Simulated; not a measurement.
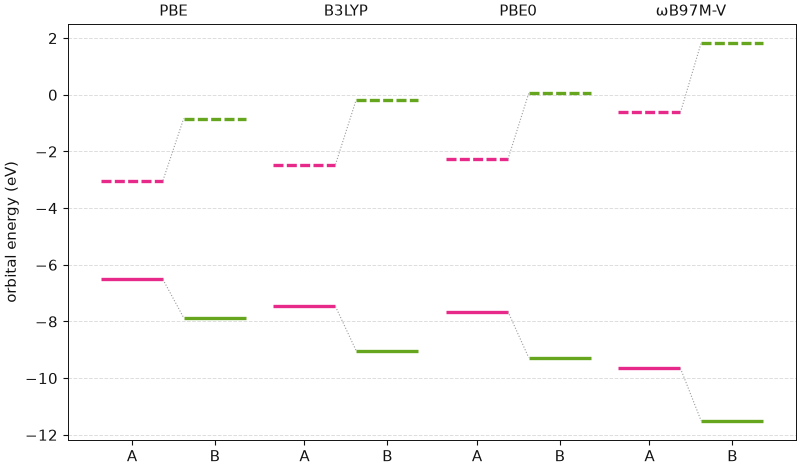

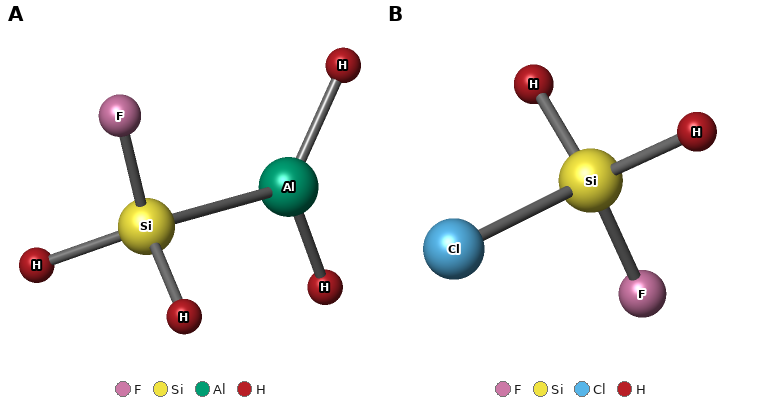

One change: A, AlSiH₄F (SMILES F[SiH2][AlH2]), becomes B, SiH₂ClF (SMILES F[SiH2]Cl). AlH₂ on Si is replaced by Cl. HOMO (solid) and LUMO (dashed) computed in def2-TZVPP at PBE0-D4/def2-TZVP geometries, both minima by their frequencies, gas phase. Empty levels above zero depend strongly on the basis.

Question: What does the change do to HOMO and LUMO?

Answer: PBE: the HOMO falls by 1.35 eV, the LUMO rises by 2.19 eV, and the separation goes from 3.49 to 7.03 eV. B3LYP: the HOMO falls by 1.56 eV, the LUMO rises by 2.28 eV, and the separation goes from 5.01 to 8.85 eV. PBE0: the HOMO falls by 1.62 eV, the LUMO rises by 2.32 eV, and the separation goes from 5.38 to 9.32 eV. ωB97M-V: the HOMO falls by 1.86 eV, the LUMO rises by 2.46 eV, and the separation goes from 9.03 to 13.35 eV.

Question: Do the functionals agree on the effect?

Answer: They agree on the direction for both levels; the HOMO shift lies between −1.86 and −1.35 eV and the LUMO shift between 2.19 and 2.46 eV, while the separations themselves differ by up to 6.3 eV between functionals.
